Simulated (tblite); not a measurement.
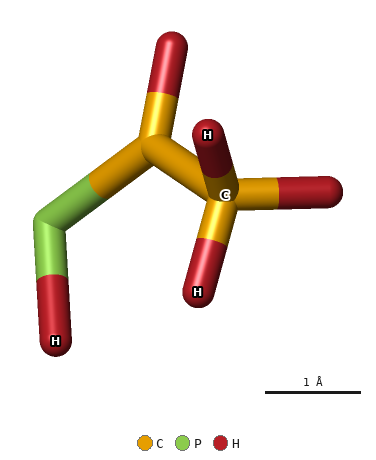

Figure 1. The input geometry (stick view, seen at a tilt). Bond lengths as drawn: C–C 1.49 Å, C–H 1.08 to 1.09 Å, C–P 1.67 Å and H–P 1.41 Å.

**Frequency calculation of C2H5P**

The run: frequency calculation of C2H5P (1-phosphapropene), SMILES CC=P. Method and program: GFN2-xTB harmonic vibrations, gas phase (tblite 0.8.0).

## Input
```
{"job": {"kind": "ir", "xc": "GFN2-xTB", "basis": "xTB"}, "charge": 0, "multiplicity": 1}
C     -0.780917    -0.333100     0.062360
C      0.256398     0.725953    -0.054202
P      1.912418     0.540196    -0.166595
H     -1.311437    -0.235866     1.011209
H     -1.519975    -0.225151    -0.732676
H     -0.345697    -1.328989     0.006385
H     -0.122964     1.741354    -0.062142
H      1.930289    -0.865571    -0.113469
```

The first line tells a small driver script what to run in tblite; the rest is the geometry in Å.

Machine: 1 CPU thread, shared host.

Launched with:
```bash
OMP_NUM_THREADS=1 python <driver script> task.json out
```

## Output
```
mode    cm-1     km/mol
  1     146.4      1.35
  2     359.7      0.14
  3     464.0      0.66
  4     849.0      7.12
  5     860.2      7.64
  6     894.6      6.40
  7     998.2      3.49
  8    1080.0      2.23
  9    1177.6      2.56
 10    1358.2     39.43
 11    1397.0      4.73
 12    1467.1      4.76
 13    1483.4      6.76
 14    2198.4    216.52
 15    2974.6     20.38
 16    2994.9     26.29
 17    3022.9      8.76
 18    3035.9     33.35
ZPE 160.074  H(298)-E 174.048  G(298)-E 90.863 kJ/mol  S 279.00 J/(mol K)
```

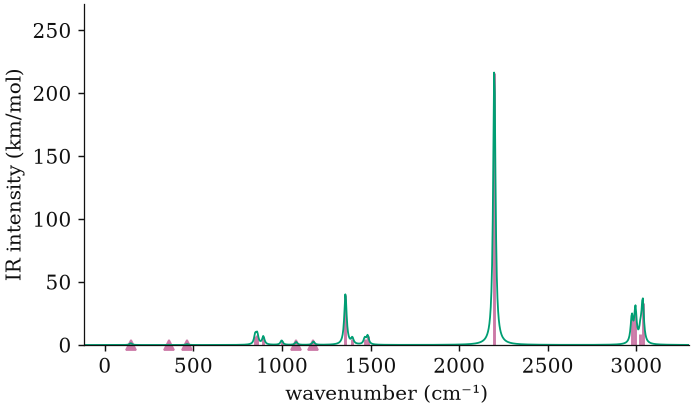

Figure 2. Harmonic infrared spectrum, unscaled: sticks (degenerate modes added up, dark ones marked on the axis) with a Lorentzian envelope of 16 cm⁻¹ full width, scaled to the tallest stick. 18 modes from 146 to 3036 cm⁻¹, none imaginary. The strongest line is at 2198 cm⁻¹ (217 km/mol).

## Key numbers

```json
{"quantity": "outcome", "value": "converged"}
{"quantity": "total energy", "value": "−253.0483 eV"}
{"quantity": "zero-point energy", "value": "38.2590 kcal/mol"}
{"quantity": "peak memory", "value": "0.19 GiB"}
```

The GFN2-xTB harmonic vibrations run behind this (8 atoms in its input) took 0.1 s (wall time) on one thread of AMD EPYC 9B45. The machine was shared with other jobs, which can slow a run.
